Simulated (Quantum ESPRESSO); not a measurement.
# Strain and the band edges of KLiH2 (invented, alpha-NaFeO2 type)

Wanted: volume and shear deformation potentials of KLiH2 (invented, alpha-NaFeO2 type), with elastic constants from the same runs. The cell was relaxed beforehand at this level; its volume lies 10.8 % under that of the starting entry.

Program: Quantum ESPRESSO 7.5. Level of theory: DFT LDA, scalar-relativistic, plane waves, GBRV ultrasoft pseudopotentials. Results are calculated unless marked as measured.

**1. Starting point**

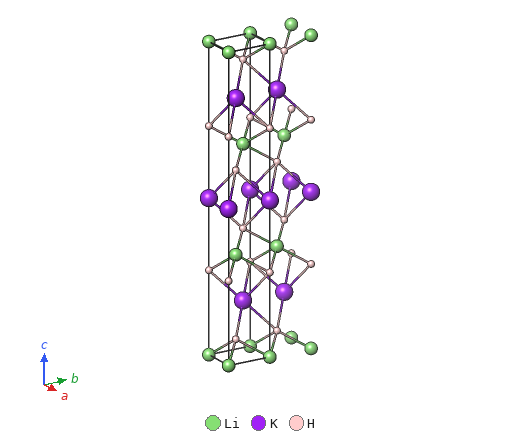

Start, viewed slightly off an axis; lithium green, potassium purple, hydrogen pink. 1×2×1 cells are drawn. This picture shows the conventional cell, with its axes. Bonds to atoms that aren't drawn are left out. Some periodic images of atoms are drawn too.

**2. Ground state**

The self-consistent density of the unstrained cell, on which its band runs build.

scf.in reads:

```
&control
   calculation = 'scf'
   prefix = 'x'
   outdir = './tmp'
   pseudo_dir = './pseudo'
   tprnfor = .true.
   tstress = .true.
/
&system
   ibrav = 0
   nat = 4
   ntyp = 3
   ecutwfc = 45.0
   ecutrho = 270.0
   occupations = 'fixed'
   nbnd = 9
/
&electrons
   conv_thr = 1.0d-12
   mixing_beta = 0.7
   electron_maxstep = 100
/
ATOMIC_SPECIES
 Li      6.9400  Li.upf
 K      39.0983  K.upf
 H       1.0080  H.upf
CELL_PARAMETERS angstrom
     1.656509490    0.956386200    5.654384243
    -1.656509490    0.956386200    5.654384243
     0.000000000   -1.912772400    5.654384243
ATOMIC_POSITIONS crystal
 Li     0.000000000   0.000000000   0.000000000
 K      0.500000000   0.500000000   0.500000000
 H      0.269743421   0.269743421   0.269743421
 H      0.730256579   0.730256579   0.730256579
K_POINTS automatic
 9 9 9 0 0 0
```

Run with:

```sh
> OMP_NUM_THREADS=1 mpirun -n 4 pw.x -nk 4 -in scf.in > scf.out
```

The program printed:

```text
Program PWSCF v.7.5

     This program is part of the open-source Quantum ESPRESSO suite
     for quantum simulation of materials; please cite
         "P. Giannozzi et al., J. Phys.:Condens. Matter 21 395502 (2009);
         "P. Giannozzi et al., J. Phys.:Condens. Matter 29 465901 (2017);
         "P. Giannozzi et al., J. Chem. Phys. 152 154105 (2020);
     in publications or presentations arising from this work. More details at

     Message from routine setup:
[...]
Total force =     0.000004     Total SCF correction =     0.000000

     Computing stress (Cartesian axis) and pressure

          total   stress  (Ry/bohr**3)                   (kbar)     P=       -1.55
  -0.00001167   0.00000000   0.00000000           -1.72        0.00        0.00
  -0.00000000  -0.00001167  -0.00000000           -0.00       -1.72       -0.00
  -0.00000000   0.00000000  -0.00000828           -0.00        0.00       -1.22

     Writing all to output data dir ./tmp/x.save/ :
     XML data file, charge density, pseudopotentials, collected wavefunctions

   JOB DONE.
[key lines of the parts left out:]
!    total energy              =     -73.62012736 Ry
convergence has been achieved in  14 iterations
```

Elapsed: 28 s, on 4 MPI ranks of Arm Neoverse V2, shared host; peak memory 0.09 GiB.

This step gave:

* free energy: -1001.6529 eV
* energy per atom: -250.4132 eV
* volume per atom: 13.44 Å³
* pressure: -0.1553 GPa
* gap on the ground-state mesh: 2.826 eV

At this level the gap is 2.83 eV on the k-mesh of the self-consistent run, which can miss the band edges.

**3. Curvature at the band edges**

The curvature is taken from levels at small steps around each extremum, in 13 directions and at two step lengths.

bands.in reads:

```
&control
  verbosity = 'high'
   calculation = 'bands'
   prefix = 'x'
   outdir = './tmp'
   pseudo_dir = './pseudo'
/
&system
  nbnd = 17
   ibrav = 0
   nat = 4
   ntyp = 3
   ecutwfc = 45.0
   ecutrho = 270.0
   occupations = 'fixed'
/
&electrons
  diago_full_acc = .true.
  diago_thr_init = 1.0d-9
   conv_thr = 1.0d-12
   mixing_beta = 0.7
   electron_maxstep = 100
/
ATOMIC_SPECIES
 Li      6.9400  Li.upf
 K      39.0983  K.upf
 H       1.0080  H.upf
CELL_PARAMETERS angstrom
     1.656509490    0.956386200    5.654384243
    -1.656509490    0.956386200    5.654384243
     0.000000000   -1.912772400    5.654384243
ATOMIC_POSITIONS crystal
 Li     0.000000000   0.000000000   0.000000000
 K      0.500000000   0.500000000   0.500000000
 H      0.269743421   0.269743421   0.269743421
 H      0.730256579   0.730256579   0.730256579
K_POINTS crystal
 212
   0.000000000  0.000000000  0.000000000 1
   0.002109133 -0.002109133  0.000000000 1
   0.001217709  0.001217709 -0.002435417 1
   0.007199386  0.007199386  0.007199386 1
   0.002352433 -0.000630332 -0.001722100 1
   0.000630332 -0.002352433  0.001722100 1
   0.006582117  0.003599352  0.005090734 1
  -0.003599352 -0.006582117 -0.005090734 1
      [... 204 more points cut here ...]
```

Run with:

```sh
> OMP_NUM_THREADS=1 mpirun -n 4 pw.x -nk 4 -in bands.in > bands.out
```

The program printed:

```text
[banner, memory and clock lines left out]
Program PWSCF v.7.5

     Atomic positions and unit cell read from directory:
     ./tmp/x.save/

     Message from routine setup:
     using ibrav=0 with symmetry is DISCOURAGED, use correct ibrav instead

     G-vector sticks info

     bravais-lattice index     =            0
     lattice parameter (alat)  =      11.2801  a.u.
     unit-cell volume          =     362.7107 (a.u.)^3
     number of atoms/cell      =            4
     number of atomic types    =            3
     number of electrons       =        14.00
[...]
k = 0.0076 0.0000-0.0000 (  1847 PWs)   bands (ev):

   -41.2989 -27.1523 -10.8318 -10.3069 -10.3067  -1.4893   1.5044   5.0938
[...]
14.8231

          k =-0.0000 0.0076 0.0000 (  1847 PWs)   bands (ev):

[...]
14.8231

          k =-0.0000-0.0000 0.0076 (  1847 PWs)   bands (ev):

[...]
14.8230

     [... levels at further points cut ...]
          k = 0.0439 0.9963-0.2198 (  1844 PWs)   bands (ev):

   -41.2934 -26.9545 -11.5123 -10.5684 -10.5432   0.5087   2.2944   5.3129
     6.8063   7.8624   9.9205  10.7793  11.5162  13.7828  13.8831  14.2977
    14.4359

     XML data file, pseudopotentials, collected wavefunctions
```

Wall time 67 s (4 MPI ranks); peak memory 0.09 GiB; 4.5 min of CPU time.

Numbers from this step:

| Quantity | Value |
| --- | --- |
| gap | 2.792 eV |
| least direct gap at the extrema | 2.999 eV |

Principal masses from central differences at 0.008 and 0.03 1/Å; none where several bands meet, where no mass tensor could be fitted or where the gap at the point is too small for a parabola; 0.04 and 0.08 1/Å away from Γ, extrapolated to zero step, since the plane-wave count jumps with k. Band extrema:

```csv
band,point,k1,k2,k3,valleys in the zone,degeneracy,E - E_VBM (eV),direct gap there (eV),m1 (m_e),m2 (m_e),m3 (m_e),DOS mass of one valley (m_e),conductivity mass (m_e),non-parabolicity (1/eV)
conduction,Γ,0,0,0,1,1,2.792,3.589,0.334,0.688,0.689,0.541,0.509,-
conduction,F,0,0.5,0.5,3,1,2.884,3.63,-,-,-,-,-,-
conduction,L,0,0,0.5,3,1,2.999,2.999,-,-,-,-,-,-
valence,L,0,0,0.5,3,1,0,2.999,0.447,2.71,4.89,1.81,1.07,-
```

The refined gap is 2.792 eV, 33 meV under the value on the ground-state mesh, which misses an extremum.

**4. Ground state of the strained cell: uniform, +1 %**

Uniform scaling of the cell gives the volume potentials and the stiffness against it.

The cell differs from the one that the last finished run ended in (a 5.969 → 6.029 Å, b 5.969 → 6.029 Å, c 5.969 → 6.029 Å).

relax.in reads:

```
&control
   calculation = 'relax'
   prefix = 'x'
   outdir = './tmp'
   pseudo_dir = './pseudo'
   tprnfor = .true.
   tstress = .true.
   forc_conv_thr = 1.5d-04
   etot_conv_thr = 1.0d-06
   nstep = 40
/
&system
   ibrav = 0
   nat = 4
   ntyp = 3
   ecutwfc = 45.0
   ecutrho = 270.0
   occupations = 'fixed'
   nbnd = 9
/
&electrons
   conv_thr = 1.0d-10
   mixing_beta = 0.7
   electron_maxstep = 100
/
&ions
/
ATOMIC_SPECIES
 Li      6.9400  Li.upf
 K      39.0983  K.upf
 H       1.0080  H.upf
CELL_PARAMETERS angstrom
     1.673074585    0.965950062    5.710928085
    -1.673074585    0.965950062    5.710928085
     0.000000000   -1.931900124    5.710928085
ATOMIC_POSITIONS crystal
 Li     0.000000000   0.000000000   0.000000000
 K      0.500000000   0.500000000   0.500000000
 H      0.269743421   0.269743421   0.269743421
 H      0.730256579   0.730256579   0.730256579
K_POINTS automatic
 6 6 6 0 0 0
```

Run with:

```sh
> OMP_NUM_THREADS=1 mpirun -n 4 pw.x -nk 4 -in relax.in > relax.out
```

The program printed:

```text
[banner, memory and clock lines left out]
Program PWSCF v.7.5

     Message from routine setup:
     using ibrav=0 with symmetry is DISCOURAGED, use correct ibrav instead

     G-vector sticks info

     bravais-lattice index     =            0
     lattice parameter (alat)  =      11.3929  a.u.
     unit-cell volume          =     373.7012 (a.u.)^3
     number of atoms/cell      =            4
     number of atomic types    =            3
     number of electrons       =        14.00
[...]
bfgs converged in   8 scf cycles and   7 bfgs steps
     (criteria: energy <  1.0E-06 Ry, force <  1.5E-04 Ry/Bohr)

     End of BFGS Geometry Optimization

     Final energy             =     -73.6199081310 Ry

     File ./tmp/x.bfgs deleted, as requested
Begin final coordinates

ATOMIC_POSITIONS (crystal)
[...]
H                0.2692110131        0.2692110131        0.2692110131
H                0.7307889869        0.7307889869        0.7307889869
End final coordinates

     XML data file, charge density, pseudopotentials, collected wavefunctions
[key lines of the parts left out:]
!    total energy              =     -73.61990813 Ry
convergence has been achieved in   6 iterations
```

Wall time 43 s (4 MPI ranks); peak memory 0.16 GiB; 2.9 min of CPU time.

The steps of the relaxation:

```csv
step,energy less that of the first step (eV),largest force (eV/Å)
1,0.0000,0.0269
2,0.0000,0.0252
3,-0.0001,0.0234
4,-0.0001,0.0207
5,-0.0001,0.0167
6,-0.0002,0.0107
7,-0.0002,0.0016
8,-0.0002,0.0000
```

First to last step the energy falls by 0.000 eV; the largest move, 0.009 Å, is that of H3 and 1 other atom alike.

**5. Strained cell: uniform, +1 %**

The levels at the band extrema in this cell.

bands.in reads:

```
&control
  verbosity = 'high'
   calculation = 'bands'
   prefix = 'x'
   outdir = './tmp'
   pseudo_dir = './pseudo'
/
&system
  nbnd = 14
   ibrav = 0
   nat = 4
   ntyp = 3
   ecutwfc = 45.0
   ecutrho = 270.0
   occupations = 'fixed'
/
&electrons
  diago_full_acc = .true.
  diago_thr_init = 1.0d-9
   conv_thr = 1.0d-10
   mixing_beta = 0.7
   electron_maxstep = 100
/
ATOMIC_SPECIES
 Li      6.9400  Li.upf
 K      39.0983  K.upf
 H       1.0080  H.upf
CELL_PARAMETERS angstrom
     1.673074585    0.965950062    5.710928085
    -1.673074585    0.965950062    5.710928085
     0.000000000   -1.931900124    5.710928085
ATOMIC_POSITIONS crystal
 Li     0.000000000   0.000000000   0.000000000
 K      0.500000000   0.500000000   0.500000000
 H      0.269211013   0.269211013   0.269211013
 H      0.730788987   0.730788987   0.730788987
K_POINTS crystal
 10
   0.000000000  0.000000000  0.000000000 1
   0.000000000  0.500000000  0.500000000 1
   0.500000000  0.000000000  0.500000000 1
   0.500000000  0.500000000  0.000000000 1
   0.000000000  0.000000000  0.500000000 1
   0.000000000  0.500000000  0.000000000 1
   0.500000000  0.000000000  0.000000000 1
   0.000000000  0.000000000  0.500000000 1
   0.000000000  0.500000000  0.000000000 1
   0.500000000  0.000000000  0.000000000 1
```

Run with:

```sh
> OMP_NUM_THREADS=1 mpirun -n 4 pw.x -nk 4 -in bands.in > bands.out
```

The program printed:

```text
[banner, memory and clock lines left out]
Program PWSCF v.7.5

     Atomic positions and unit cell read from directory:
     ./tmp/x.save/

     Message from routine setup:
     using ibrav=0 with symmetry is DISCOURAGED, use correct ibrav instead

     G-vector sticks info

     bravais-lattice index     =            0
     lattice parameter (alat)  =      11.3929  a.u.
     unit-cell volume          =     373.7012 (a.u.)^3
     number of atoms/cell      =            4
     number of atomic types    =            3
     number of electrons       =        14.00
[...]
k = 0.9009-0.5201 0.3519 (  1898 PWs)   bands (ev):

   -41.5712 -27.1431 -11.6494 -10.7615 -10.7376   0.9376   1.3857   4.9934
     6.6936   8.1152  10.1466  10.6298  11.2856  11.5558

          k = 0.0000 1.0402 0.3519 (  1898 PWs)   bands (ev):

   -41.5712 -27.1431 -11.6494 -10.7615 -10.7376   0.9376   1.3857   4.9934
     6.6936   8.1152  10.1466  10.6298  11.2856  11.5558

     [... levels at further points cut ...]
          k = 0.9009 0.5201 0.1759 (  1922 PWs)   bands (ev):

   -41.5712 -27.1432 -11.6488 -10.7614 -10.7330   0.3793   2.0821   5.1267
     6.6220   7.5195   9.7110  10.4543  11.2180  13.5206

     XML data file, pseudopotentials, collected wavefunctions
```

Wall time 4.7 s (4 MPI ranks); peak memory 0.16 GiB.

From the highest filled level of the list; bands 1 to 7 are filled. Levels at the listed points:

```csv
k1,k2,k3,band 5 (eV),band 6 (eV),band 7 (eV),band 8 (eV),band 9 (eV),band 10 (eV)
0,0,0,-12.6,-3.69,-0.7857,2.799,7.415,7.415
0,0.5,0.5,-12.82,-1.145,-0.6965,2.911,4.612,6.033
0.5,0,0.5,-12.82,-1.145,-0.6965,2.911,4.612,6.033
0.5,0.5,0,-12.82,-1.145,-0.6965,2.911,4.612,6.033
0,0,0.5,-12.82,-1.703,0,3.045,4.54,5.437
0,0.5,0,-12.82,-1.703,0,3.045,4.54,5.437
0.5,0,0,-12.82,-1.703,0,3.045,4.54,5.437
0,0,0.5,-12.82,-1.703,0,3.045,4.54,5.437
0,0.5,0,-12.82,-1.703,0,3.045,4.54,5.437
0.5,0,0,-12.82,-1.703,0,3.045,4.54,5.437
```

**6. Ground state of the strained cell: uniform, -1 %**

The opposite sign, so that central differences cancel the even orders.

The cell differs from the one that the last finished run ended in (a 6.029 → 5.909 Å, b 6.029 → 5.909 Å, c 6.029 → 5.909 Å).

relax.in, as its differences from that of step 4:

```diff
@@ -32,5 +32,5 @@
 CELL_PARAMETERS angstrom
-     1.673074585    0.965950062    5.710928085
-    -1.673074585    0.965950062    5.710928085
-     0.000000000   -1.931900124    5.710928085
+     1.639944395    0.946822338    5.597840401
+    -1.639944395    0.946822338    5.597840401
+     0.000000000   -1.893644676    5.597840401
 ATOMIC_POSITIONS crystal
```

Run with:

```sh
> OMP_NUM_THREADS=1 mpirun -n 4 pw.x -nk 4 -in relax.in > relax.out
```

The program printed:

```text
[banner, memory and clock lines left out]
Program PWSCF v.7.5

     Message from routine setup:
     using ibrav=0 with symmetry is DISCOURAGED, use correct ibrav instead

     G-vector sticks info

     bravais-lattice index     =            0
     lattice parameter (alat)  =      11.1673  a.u.
     unit-cell volume          =     351.9379 (a.u.)^3
     number of atoms/cell      =            4
     number of atomic types    =            3
     number of electrons       =        14.00
[...]
bfgs converged in   8 scf cycles and   7 bfgs steps
     (criteria: energy <  1.0E-06 Ry, force <  1.5E-04 Ry/Bohr)

     End of BFGS Geometry Optimization

     Final energy             =     -73.6198062182 Ry

     File ./tmp/x.bfgs deleted, as requested
Begin final coordinates

ATOMIC_POSITIONS (crystal)
[...]
H                0.2702844828        0.2702844828        0.2702844828
H                0.7297155172        0.7297155172        0.7297155172
End final coordinates

     XML data file, charge density, pseudopotentials, collected wavefunctions
[key lines of the parts left out:]
!    total energy              =     -73.61980622 Ry
convergence has been achieved in   1 iterations
```

Elapsed: 32 s, on 4 MPI ranks; peak memory 0.16 GiB; 2.1 min of CPU time.

Step by step:

```csv
step,energy less that of the first step (eV),largest force (eV/Å)
1,0.0000,0.0295
2,0.0000,0.0275
3,-0.0001,0.0254
4,-0.0001,0.0221
5,-0.0002,0.0172
6,-0.0002,0.0099
7,-0.0003,0.0000
8,-0.0003,0.0000
```

Final coordinates:

```xyz
4
Lattice="1.6399 0.9468 5.5978 -1.6399 0.9468 5.5978 0.0000 -1.8936 5.5978" Properties=species:S:1:pos:R:3 pbc="T T T"
Li    0.0000    0.0000    0.0000
K     0.0000    0.0000    8.3968
H     0.0000    0.0000    4.5390
H     0.0000    0.0000   12.2545
```

From the first step to the last the energy fell by 0.000 eV, and the largest move was 0.009 Å (H4 and 1 other atom alike).

**7. Strained cell: uniform, -1 %**

bands.in, as its differences from that of step 5:

```diff
@@ -28,5 +28,5 @@
 CELL_PARAMETERS angstrom
-     1.673074585    0.965950062    5.710928085
-    -1.673074585    0.965950062    5.710928085
-     0.000000000   -1.931900124    5.710928085
+     1.639944395    0.946822338    5.597840401
+    -1.639944395    0.946822338    5.597840401
+     0.000000000   -1.893644676    5.597840401
 ATOMIC_POSITIONS crystal
@@ -34,4 +34,4 @@
  K      0.500000000   0.500000000   0.500000000
- H      0.269211013   0.269211013   0.269211013
- H      0.730788987   0.730788987   0.730788987
+ H      0.270284483   0.270284483   0.270284483
+ H      0.729715517   0.729715517   0.729715517
 K_POINTS crystal
```

Run with:

```sh
> OMP_NUM_THREADS=1 mpirun -n 4 pw.x -nk 4 -in bands.in > bands.out
```

The program printed:

```text
[banner, memory and clock lines left out]
Program PWSCF v.7.5

     Atomic positions and unit cell read from directory:
     ./tmp/x.save/

     Message from routine setup:
     using ibrav=0 with symmetry is DISCOURAGED, use correct ibrav instead

     G-vector sticks info

     bravais-lattice index     =            0
     lattice parameter (alat)  =      11.1673  a.u.
     unit-cell volume          =     351.9379 (a.u.)^3
     number of atoms/cell      =            4
     number of atomic types    =            3
     number of electrons       =        14.00
[...]
k = 0.9009-0.5201 0.3519 (  1782 PWs)   bands (ev):

   -41.0085 -26.7585 -11.3885 -10.3611 -10.3515   1.2673   1.7312   5.3828
     7.2614   8.5459  10.6252  11.1366  11.9516  12.3155

          k = 0.0000 1.0402 0.3519 (  1782 PWs)   bands (ev):

   -41.0085 -26.7585 -11.3885 -10.3611 -10.3515   1.2673   1.7312   5.3828
     7.2614   8.5459  10.6252  11.1366  11.9516  12.3155

     [... levels at further points cut ...]
          k = 0.9009 0.5201 0.1759 (  1780 PWs)   bands (ev):

   -41.0085 -26.7586 -11.3877 -10.3607 -10.3452   0.6465   2.5300   5.4797
     6.9879   8.1432  10.2197  11.1927  11.7798  14.1498

     XML data file, pseudopotentials, collected wavefunctions
```

Run time: 3.8 s. Hardware: 4 MPI ranks; peak memory 0.16 GiB.

From the highest filled level of the list; bands 1 to 7 are filled. Levels at the listed points:

```csv
k1,k2,k3,band 5 (eV),band 6 (eV),band 7 (eV),band 8 (eV),band 9 (eV),band 10 (eV)
0,0,0,-12.61,-3.894,-0.8064,2.785,7.398,7.398
0,0.5,0.5,-12.88,-1.263,-0.7987,2.853,4.731,6.016
0.5,0,0.5,-12.88,-1.263,-0.7987,2.853,4.731,6.016
0.5,0.5,0,-12.88,-1.263,-0.7987,2.853,4.731,6.016
0,0,0.5,-12.88,-1.883,0,2.95,4.458,5.613
0,0.5,0,-12.88,-1.883,0,2.95,4.458,5.613
0.5,0,0,-12.88,-1.883,0,2.95,4.458,5.613
0,0,0.5,-12.88,-1.883,0,2.95,4.458,5.613
0,0.5,0,-12.88,-1.883,0,2.95,4.458,5.613
0.5,0,0,-12.88,-1.883,0,2.95,4.458,5.613
```

**8. Ground state of the strained cell: along x, +1 %**

A stretch along x gives the potentials and stresses for that axis.

The cell differs from the one that the last finished run ended in (a 5.909 → 5.974 Å, b 5.909 → 5.974 Å, c 5.909 → 5.969 Å, γ 32.2 → 32.5°).

relax.in, as its differences from that of step 6:

```diff
@@ -32,5 +32,5 @@
 CELL_PARAMETERS angstrom
-     1.639944395    0.946822338    5.597840401
-    -1.639944395    0.946822338    5.597840401
-     0.000000000   -1.893644676    5.597840401
+     1.673074585    0.956386200    5.654384243
+    -1.673074585    0.956386200    5.654384243
+     0.000000000   -1.912772400    5.654384243
 ATOMIC_POSITIONS crystal
```

Run with:

```sh
> OMP_NUM_THREADS=1 mpirun -n 4 pw.x -nk 4 -in relax.in > relax.out
```

The program printed:

```text
[banner, memory and clock lines left out]
Program PWSCF v.7.5

     Message from routine setup:
     using ibrav=0 with symmetry is DISCOURAGED, use correct ibrav instead

     G-vector sticks info

     bravais-lattice index     =            0
     lattice parameter (alat)  =      11.2888  a.u.
     unit-cell volume          =     366.3378 (a.u.)^3
     number of atoms/cell      =            4
     number of atomic types    =            3
     number of electrons       =        14.00
[...]
bfgs converged in  10 scf cycles and   9 bfgs steps
     (criteria: energy <  1.0E-06 Ry, force <  1.5E-04 Ry/Bohr)

     End of BFGS Geometry Optimization

     Final energy             =     -73.6200874883 Ry

     File ./tmp/x.bfgs deleted, as requested
Begin final coordinates

ATOMIC_POSITIONS (crystal)
[...]
H                0.2676139324        0.2676139324        0.2734802870
H                0.7323860676        0.7323860676        0.7265197130
End final coordinates

     XML data file, charge density, pseudopotentials, collected wavefunctions
[key lines of the parts left out:]
!    total energy              =     -73.62008749 Ry
convergence has been achieved in   4 iterations
```

The job ended after 84 s (4 MPI ranks; peak memory 0.16 GiB).

Relaxation path:

```csv
step,energy less that of the first step (eV),largest force (eV/Å)
1,0.0000,0.0171
2,0.0000,0.0165
3,0.0000,0.0160
4,0.0000,0.0151
5,-0.0001,0.0138
6,-0.0001,0.0118
7,-0.0001,0.0090
8,-0.0002,0.0053
9,-0.0002,0.0036
10,-0.0002,0.0034
```

The atoms that moved most (Å):

```csv
atom,dx,dy,dz,length
H4,0.000,0.011,0.003,0.012
H3,0.000,-0.011,-0.003,0.012
```

The relaxed structure:

```xyz
4
Lattice="1.6731 0.9564 5.6544 -1.6731 0.9564 5.6544 0.0000 -1.9128 5.6544" Properties=species:S:1:pos:R:3 pbc="T T T"
Li    0.0000    0.0000    0.0000
K     0.0000    0.0000    8.4816
H     0.0000   -0.0112    4.5727
H     0.0000    0.0112   12.3904
```

First to last step the energy falls by 0.000 eV; the largest move, 0.012 Å, is that of H4 and 1 other atom alike.

(Continued in part 2 of 3.)

[Launcher and loader lines and one remark on files are left out of these logs.]

[Logs are printed without paths, hosts, clocks, repeated set-up lines and the standing remarks that a program may print on its own settings, such as how far it seeks lower states.]

[Hosts, paths, dates, database ids (printed as entryN), source tags and the programs' standing remarks are cut or masked in the printed files.]
